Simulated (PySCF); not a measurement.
# C₄H₄B₂F₄: runs on many settings

Aim: see how C₄H₄B₂F₄ (`C=C1CC1(B(F)F)B(F)F`) answers to the choice of functional, basis, grid and SCF options.

Programs: PySCF 2.14.0, with density-fitted response routines of our own. Each step states its level of theory. These are calculated values for one molecule, in the gas phase or a continuum, unless marked as measured. Atoms are numbered from 0 throughout.

## Step 1: The starting structure

14 atoms, charge 0, multiplicity 1; geometry from: GFN2-xTB.

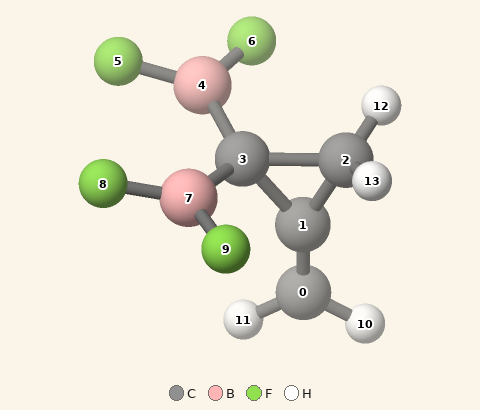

As it starts; carbon grey, boron pink, fluorine green, hydrogen white, atoms numbered.

## Step 2: Nuclear shieldings: PBE0/pcSseg-1

Job settings and geometry (Å):

```
{"job": {"kind": "nmr", "xc": "PBE0", "basis": "pcSseg-1"}, "charge": 0, "multiplicity": 1}
C      1.439426     1.212646    -1.014408
C      0.850421     0.452612    -0.133279
C      0.810901    -0.269587     1.108242
C     -0.434461    -0.289068     0.168380
B     -1.633961     0.612552     0.585900
F     -2.852064     0.491553     0.104681
F     -1.501012     1.582803     1.472859
B     -0.657491    -1.585726    -0.665295
F     -1.791585    -1.900843    -1.252351
F      0.303538    -2.474953    -0.842337
H      2.443941     1.566920    -0.852694
H      0.953918     1.514078    -1.926731
H      0.705637     0.281493     2.031632
H      1.362114    -1.194952     1.193235
```

With the program's defaults for keys left out, this is: GIAO PBE0/pcSseg-1 NMR shielding, non-relativistic, gas phase.

Run with:

```
OMP_NUM_THREADS=1 python probes_run.py task.json out
```

The driver reads the jobs from task.json and runs them one after another.

The program printed:

```text
coarse grid: 13344 points
cycle   1  E = -603.2312014416  dE =  1.518e+00  |g| = 8.579e-01  |ddm| = 3.543e+00
cycle   2  E = -603.1308884243  dE =  1.003e-01  |g| = 1.221e+00  |ddm| = 1.112e+00
cycle   3  E = -603.3497599119  dE = -2.189e-01  |g| = 9.180e-02  |ddm| = 6.866e-01
cycle   4  E = -603.3514367896  dE = -1.677e-03  |g| = 4.419e-02  |ddm| = 1.210e-01
cycle   5  E = -603.3518665965  dE = -4.298e-04  |g| = 1.456e-02  |ddm| = 4.275e-02
cycle   6  E = -603.3519130190  dE = -4.642e-05  |g| = 3.592e-03  |ddm| = 1.235e-02
cycle   7  E = -603.3519160620  dE = -3.043e-06  |g| = 5.475e-04  |ddm| = 3.335e-03
final grid: 135152 points
cycle   8  E = -603.4275117198  dE = -9.643e-05  |g| = 6.417e-03  |ddm| = 2.949e-02
cycle   9  E = -603.4275098291  dE =  1.891e-06  |g| = 6.913e-03  |ddm| = 1.086e-02
cycle  10  E = -603.4275211497  dE = -1.132e-05  |g| = 1.220e-03  |ddm| = 6.193e-03
cycle  11  E = -603.4275214727  dE = -3.230e-07  |g| = 3.669e-04  |ddm| = 1.183e-03
cycle  12  E = -603.4275215049  dE = -3.215e-08  |g| = 7.015e-05  |ddm| = 3.064e-04
cycle  13  E = -603.4275215059  dE = -1.018e-09  |g| = 2.321e-05  |ddm| = 8.600e-05
cycle  14  E = -603.4275215060  dE = -8.708e-11  |g| = 5.590e-06  |ddm| = 1.905e-05
converged SCF energy = -603.4275215060

GIAO shielding tensors (ppm)
atom      isotropic    diamagn.    paramagn.     s11        s22        s33       span
  0 C       77.415     255.601    -178.186    -22.323     85.105    169.463    191.785
  1 C       45.224     263.471    -218.247    -42.702     12.659    165.715    208.418
  2 C      169.093     252.406     -83.313    147.839    163.888    195.550     47.711
  3 C      183.216     263.842     -80.626    139.787    170.114    239.746     99.959
  4 B       74.424     193.233    -118.809     48.187     80.530     94.556     46.369
  5 F      240.384     466.810    -226.426     55.932    293.664    371.557    315.624
  6 F      258.940     469.671    -210.731     94.542    306.566    375.714    281.171
  7 B       74.416     193.231    -118.815     48.144     80.542     94.562     46.418
  8 F      240.305     466.809    -226.504     55.813    293.625    371.477    315.664
  9 F      258.978     469.669    -210.691     94.630    306.565    375.740    281.110
 10 H       25.784      29.143      -3.359     23.443     23.798     30.113      6.670
 11 H       25.965      31.342      -5.378     23.365     23.707     30.822      7.457
 12 H       29.696      30.803      -1.108     23.945     27.389     37.753     13.807
 13 H       29.701      30.803      -1.102     23.959     27.382     37.764     13.805
```

Wall time 34 s (1 thread of Arm Neoverse V1, shared host); peak memory 0.84 GiB.

The references, computed at this level on geometries of the same kind, shield at (ppm): ¹H TMS 31.72, ¹³C TMS 186.9, ¹⁹F CFCl3 170.9, ¹¹B BF3·OEt2 100.1. Their shielding less the atom's gives the shift. The references are single molecules in the gas phase, so shifts against H2O, NH3, PH3, H3PO4 or CFCl3 are not on the usual liquid scales and can be off by tens of ppm. Atoms listed in one row are averaged.

```tsv
atoms	environment	σ (ppm)	δ (ppm)	δ scaled to CDCl3
C1	fully substituted alkene carbon	45.2	141.7	136.4
C0	terminal =CH2 carbon	77.4	109.5	105.0
C2	three-membered-ring carbon	169.1	17.8	15.5
C3	three-membered-ring carbon	183.2	3.7	1.7
H10	hydrogen on a terminal =CH2 carbon	25.78	5.93	5.70
H11	hydrogen on a terminal =CH2 carbon	25.96	5.75	5.53
H12, H13	hydrogen on a three-membered-ring carbon	29.70	2.02	2.01
B4, B7	boron bonded to C, 2 F	74.4	25.6	–
F5, F6, F8, F9	fluorine bonded to B	249.7	-78.7	–
```

The scaled column applies a straight-line fit of computed shieldings to shifts measured in CDCl3; 19F shifts take a fit of their own (root-mean-square error 0.16 ppm for H, 1.9 ppm for C).

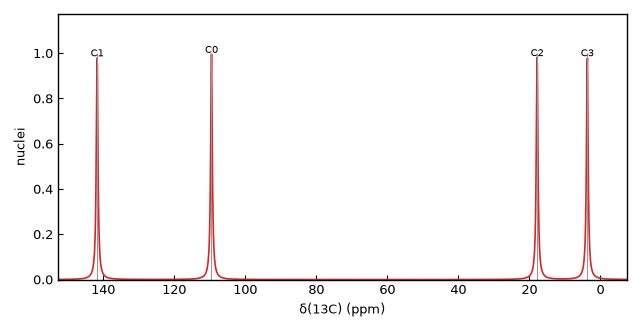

¹³C lines at the computed shifts, without couplings. Lines are broadened to a width of 0.55 ppm (Lorentzian).

The run also stored atomic charges by several schemes (e):

```tsv
atoms	Mulliken	IAO	Hirshfeld	ESP fit
C0	-0.08	-0.33	-0.09	-0.55
C1	-0.23	0.06	0.02	0.22
C2	-0.07	-0.26	-0.07	-0.33
C3	-0.74	-0.38	-0.16	-0.45
B4, B7	0.83	0.73	0.31	0.76
F5, F6, F8, F9	-0.28	-0.31	-0.14	-0.30
```

ESP fit charges:

C0 -0.55; C1 0.22; C2 -0.33; C3 -0.45; B4 0.76; F5 -0.31; F6 -0.30; B7 0.77; F8 -0.31; F9 -0.30; H10 0.22; H11 0.22; H12 0.17; H13 0.17

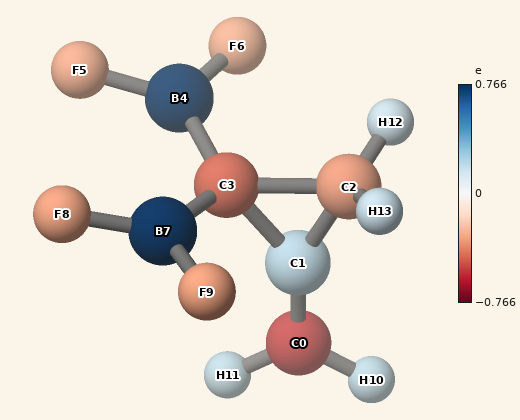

ESP fit charges, as colours on the atoms.

Mayer bond orders: C0–C1 2.08, C1–C2 0.97, C2–C3 0.90, C3–B4 0.91, B4–F5 1.14, B4–F6 1.12, C3–B7 0.91, B7–F8 1.14, B7–F9 1.12, C3–C1 0.85.

Ring of atoms C1, C2, C3: NICS(0) -34.7, NICS(1) -7.8, NICS(1)zz -22.9 ppm (means of both faces). The ring holds saturated atoms, so no π current runs round it: these values come from its σ bonds, any local π bonds and neighbouring rings, and say nothing of aromaticity.

In rings of three or four atoms NICS is ruled by the nearby σ bonds, so it says little on aromaticity.

Orbitals, density, ELF and potential are computed afterwards from the orbital file.

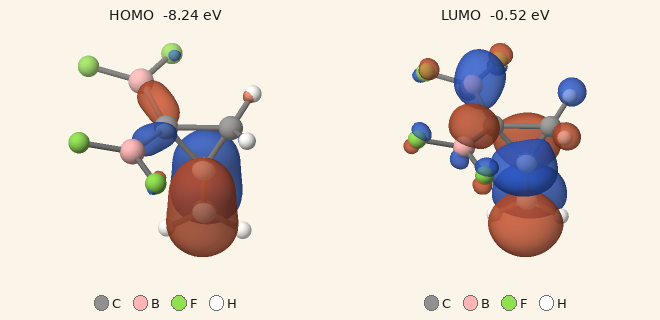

PBE0/pcSseg-1 orbitals near the gap, drawn at the value that encloses 70 % of each; the two colours are the two signs.

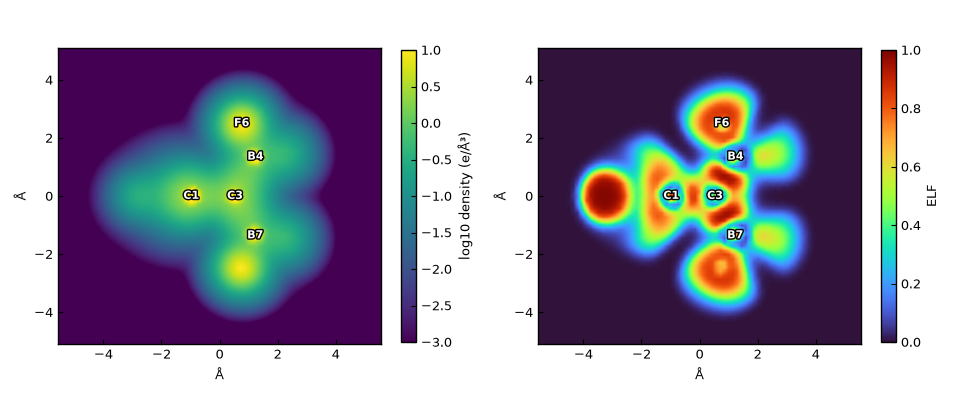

Density (left) and ELF (right) in a plane through or near 5 of the atoms.

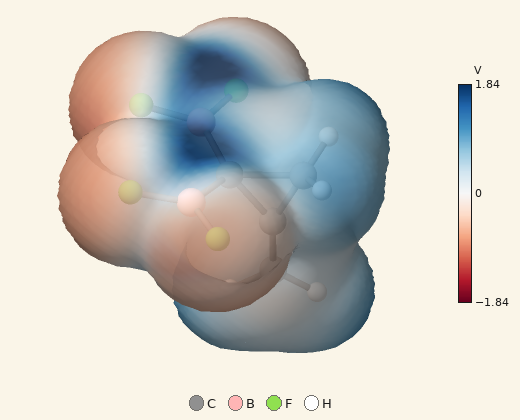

The potential that a unit positive charge feels on the 0.002 e/bohr³ surface, from -0.87 V near F5 to 1.84 V near B7.

## Step 3: Ultraviolet spectrum: PBE0/def2-SVPD

The job, as its differences from that of step 2:

```diff
@@ -1,2 +1,2 @@
-{"job": {"kind": "nmr", "xc": "PBE0", "basis": "pcSseg-1"}, "charge": 0, "multiplicity": 1}
+{"job": {"kind": "uv", "xc": "PBE0", "basis": "def2-SVPD", "nstates": 6, "ntriplets": 2}, "charge": 0, "multiplicity": 1}
 C      1.439426     1.212646    -1.014408
```

With the program's defaults for keys left out, this is: TDDFT PBE0/def2-SVPD, vertical, gas phase, core orbitals frozen in the response.

The program printed:

```text
coarse grid: 13344 points
cycle   1  E = -602.8638034881  dE =  1.452e+00  |g| = 7.969e-01  |ddm| = 7.124e+00
cycle   2  E = -602.7673262305  dE =  9.648e-02  |g| = 1.134e+00  |ddm| = 2.118e+00
cycle   3  E = -602.9748294526  dE = -2.075e-01  |g| = 9.053e-02  |ddm| = 1.087e+00
cycle   4  E = -602.9765058163  dE = -1.676e-03  |g| = 4.056e-02  |ddm| = 2.227e-01
cycle   5  E = -602.9768739159  dE = -3.681e-04  |g| = 1.416e-02  |ddm| = 8.584e-02
cycle   6  E = -602.9769196976  dE = -4.578e-05  |g| = 3.402e-03  |ddm| = 2.685e-02
cycle   7  E = -602.9769224846  dE = -2.787e-06  |g| = 5.130e-04  |ddm| = 6.451e-03
final grid: 135152 points
cycle   8  E = -603.0543651244  dE = -7.996e-05  |g| = 5.882e-03  |ddm| = 1.401e-01
cycle   9  E = -603.0543625862  dE =  2.538e-06  |g| = 6.675e-03  |ddm| = 2.224e-02
cycle  10  E = -603.0543740761  dE = -1.149e-05  |g| = 1.262e-03  |ddm| = 1.234e-02
cycle  11  E = -603.0543744391  dE = -3.630e-07  |g| = 2.641e-04  |ddm| = 2.282e-03
cycle  12  E = -603.0543744562  dE = -1.712e-08  |g| = 6.069e-05  |ddm| = 4.904e-04
cycle  13  E = -603.0543744571  dE = -8.483e-10  |g| = 1.743e-05  |ddm| = 1.619e-04
converged SCF energy = -603.0543744571

Static polarisability (au): isotropic 71.011, principal 63.325 66.627 83.083

Singlet excitations
state   eV       nm        f      main configurations
  1   6.3731    194.5   0.00339   H->L+1 0.96
  2   6.8962    179.8   0.00240   H-1->L 0.95
  3   7.0857    175.0   0.21142   H->L 0.79, H->L+3 0.14
  4   7.3884    167.8   0.00616   H->L+2 0.93
  5   7.4805    165.7   0.26536   H->L+3 0.50, H-1->L+1 0.32, H->L 0.14
  6   7.5478    164.3   0.00284   H-2->L 0.97

Triplet excitations (Tamm-Dancoff, eV): 4.4682 6.1398
```

Wall time 54 s (1 thread of Arm Neoverse V1, shared host); peak memory 0.96 GiB.

Frontier orbitals and where they lie:

```tsv
orbital	eV	atoms
HOMO−3	-10.43	C3 26 %, C2 14 %, B4 10 %
HOMO−2	-9.85	C3 32 %, C2 32 %, C1 10 %
HOMO−1	-9.20	C1 25 %, C3 23 %, C2 15 %
HOMO	-8.26	C0 38 %, C1 35 %, C3 6 %
LUMO	-0.65	C0 27 %, C1 23 %, C3 8 %
LUMO+1	-0.45	B4 17 %, B7 17 %, C3 11 %
LUMO+2	0.21	B4 28 %, B7 28 %, C0 8 %
```

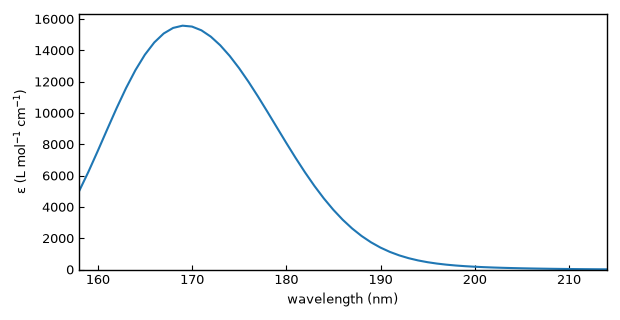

Absorption spectrum: each of the 6 states is a Gaussian band of 0.4 eV half-width at 1/e. Beyond the last state computed it falls off for lack of states.

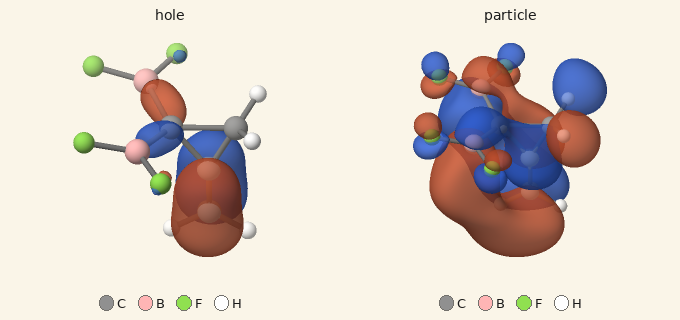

Leading natural transition orbitals of singlet state 5: the electron leaves the hole (left) for the particle orbital (right).

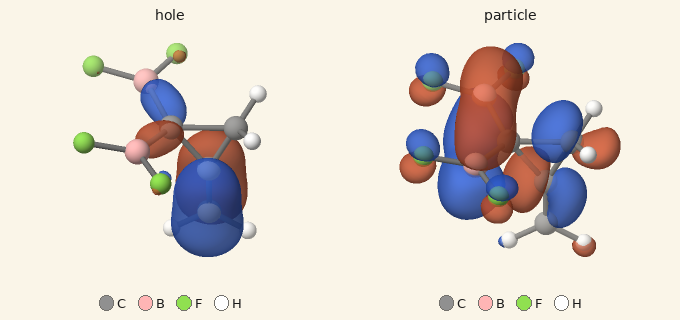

Leading natural transition orbitals of singlet state 1: the electron leaves the hole (left) for the particle orbital (right).

Further results of this job:

```tsv
property	computed
dipole moment (D)	2.37
polarisability (Å³)	10.52
HOMO–LUMO gap (eV)	7.61
−ε(HOMO) (eV)	8.26
```

(Continued in part 2 of 3.)
